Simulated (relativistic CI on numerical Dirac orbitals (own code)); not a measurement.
# Zr³⁺: relativistic CI calculation

Zr³⁺. Computed at this level: Dirac-Coulomb-Breit CI, KLI orbitals optimised for each configuration, model QED (radiative potential, 1s self-energy scaled to tabulated hydrogen-like ionisation energies), valence Slater integrals scaled by 0.9, Kramers-Heisenberg scattering through one core-hole configuration in a parametric crystal field (relativistic CI on numerical Dirac orbitals, in-house).

**Input file**
```
atom Zr  Z=40  charge=3  electrons=37
nucleus A=90  rms_radius_fm=4.2694
hamiltonian dirac-coulomb  breit=on  qed=on  c_scale=1
orbitals kli  potential=per-configuration
slater_scale 0.9
correlation none
mixing on
configurations
  [Kr] 4d
  [Ne] 3s2 3p5 3d10 4s2 4p6 4d2
end
rixs M2,3 T=300 core_hole_width=1.2
crystal_field D4h 10Dq=26250 Ds=1600 Dt=750
```

Launched within a batch (the task file carries these settings):
```bash
python <driver script> task.json out
```

The program writes its results to a structured record and prints no log; tables and figures of this report are taken from that record.

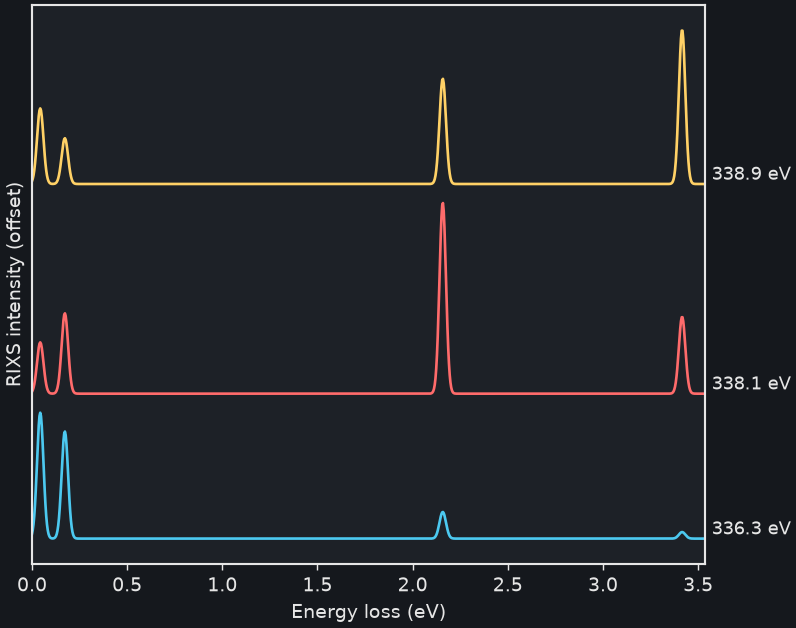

**Figure 1.** Resonant inelastic X-ray scattering at the M₂,₃ edge of Zr IV (Zr³⁺), [Kr] 4d, in a field of D4h symmetry with 10Dq = 26,250, Ds = 1,600, Dt = 750 cm⁻¹, for three incident energies; the elastic line is left out and the lowest final levels are broadened by a Gaussian of 0.04 eV. Computed by the Kramers–Heisenberg formula on Dirac–Coulomb–Breit multiplets, Slater integrals scaled by 0.9, 300 K, core-hole width 1.2 eV, all polarisations summed. At 336.3 eV the curve peaks at 0.043, 0.17 and 2.2 eV; among the strongest single levels are 0.0433 eV (Γ₇, S = 0.5, 66 %), 0.173 eV (Γ₇, S = 0.5, 56 %) and 2.16 eV (Γ₆, S = 0.5, 14 %). At 338.1 eV the curve peaks at 0.043, 0.17, 2.2 and 3.4 eV; among the strongest single levels are 2.16 eV (Γ₆, S = 0.5, 100 %), 0.173 eV (Γ₇, S = 0.5, 42 %) and 3.42 eV (Γ₇, S = 0.5, 40 %). At 338.9 eV the curve peaks at 0.043, 0.17, 2.2 and 3.4 eV; among the strongest single levels are 3.42 eV (Γ₇, S = 0.5, 81 %), 2.16 eV (Γ₆, S = 0.5, 55 %) and 0.0433 eV (Γ₇, S = 0.5, 40 %). Percentages refer to the strongest inelastic level of all.

**Results in brief**

- outcome: converged
- hardware: 1 CPU thread, shared host

**Notes**

Caveats: free-ion energies: absolute edge positions are off by a few eV from solids; atomic spin-orbit and Slater integrals without covalency.
